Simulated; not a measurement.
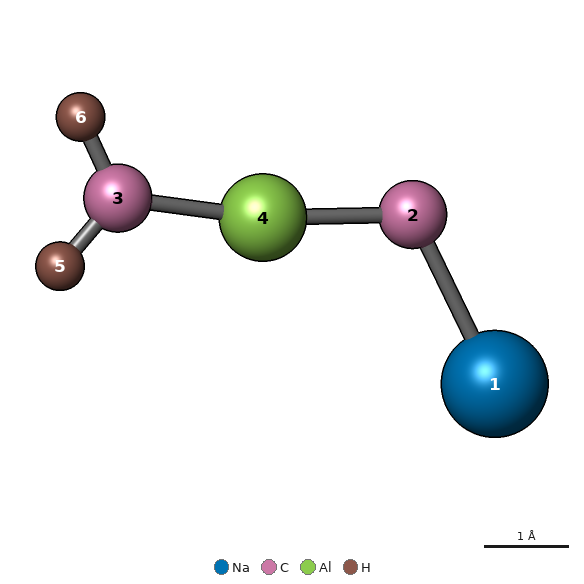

Computed geometry: PBE0-D4/def2-TZVP optimisation. No frequency run is at hand to confirm it as a minimum.

Q: Describe the coordination of atom 2.

A: C2 has 2 neighbours (Na1 at 2.29, Al4 at 1.88 Å); the arrangement is bent.

Q: Describe the coordination of atom 3.

A: C3 has 3 neighbours (Al4 at 1.83, H5 at 1.09, H6 at 1.09 Å); the arrangement is trigonal planar.

Time and hardware: the PBE0-D4/def2-TZVP run behind this (6 atoms in its input) took 48 s (wall time) on 2 threads of Arm Neoverse V1. The host was shared, so the time is rough. The program was a development build.
